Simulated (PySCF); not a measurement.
C5H7FOSi2

The calculation's input:

```
{"job": {"kind": "nmr", "xc": "PBE0", "basis": "pcSseg-1"}, "charge": 0, "multiplicity": 1}
C     -3.761656     0.292623    -0.105308
C     -2.380361    -0.073362     0.100209
C     -1.226725    -0.376878     0.281829
Si     0.539642    -0.839861     0.489848
C      1.708321     0.643608     0.881746
Si     2.869970     0.394037    -0.610192
F      4.183956    -0.411713    -0.110778
C      1.548623    -0.920043    -1.200353
O      1.366062    -1.502605    -2.237747
H     -3.821624     1.299419    -0.518226
H     -4.300887     0.264513     0.841416
H     -4.229538    -0.403708    -0.800793
H      0.688508    -2.014196     1.348990
H      2.207695     0.586818     1.846080
H      1.188590     1.599274     0.870364
H      3.411826     1.471017    -1.412196
```

Run with:

```sh
OMP_NUM_THREADS=1 python probes_run.py task.json out
```

Geometry: GFN2-xTB.

Theory: PBE0/pcSseg-1, SCF density, gas phase, non-relativistic (PySCF).

Q: Predict the electron density and electron localisation function between the atoms.

A: C–C (1.21 Å): ρ at the midpoint is about 2.7 e/Å³; the ELF peaks at about 0.90 between the atoms (a multiple bond).
Si–F (1.62 Å): ρ is about 1 e/Å³ halfway; the ELF peaks at about 0.85 in the valence shell of F, 0.5 Å from its nucleus, and is about 0.50 at the midpoint.
C–Si (1.84 Å): ρ is about 0.93 e/Å³ halfway; the ELF peaks at about 0.95 between the atoms, as expected for localised, covalent bonding.
C–H (1.09 Å): ρ at the midpoint is about 2 e/Å³; the ELF climbs to about 1 towards the hydrogen, as it does in any bond to H (an ordinary covalent bond to hydrogen).

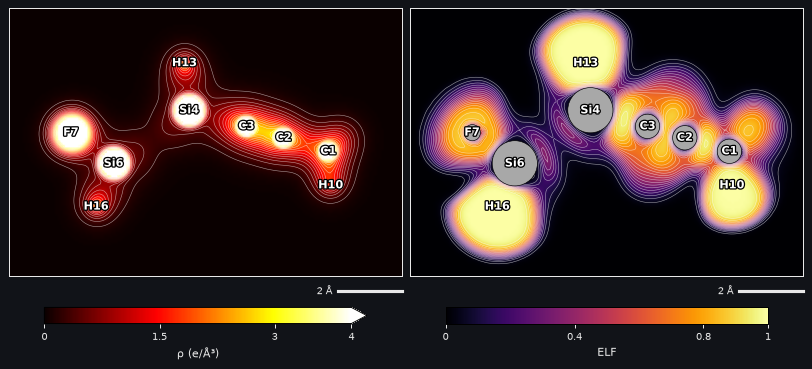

Computed electron density and electron localisation function on the plane of atoms C3, Si4 and H13, in this order. Grey discs cover the atomic cores in the ELF map. 

The PBE0/pcSseg-1 NMR shielding run behind this (16 atoms in its input) took 55 s (wall time) on one thread of Arm Neoverse V1, with a peak memory of 0.93 GiB. The host was shared with other jobs, which can slow a run.
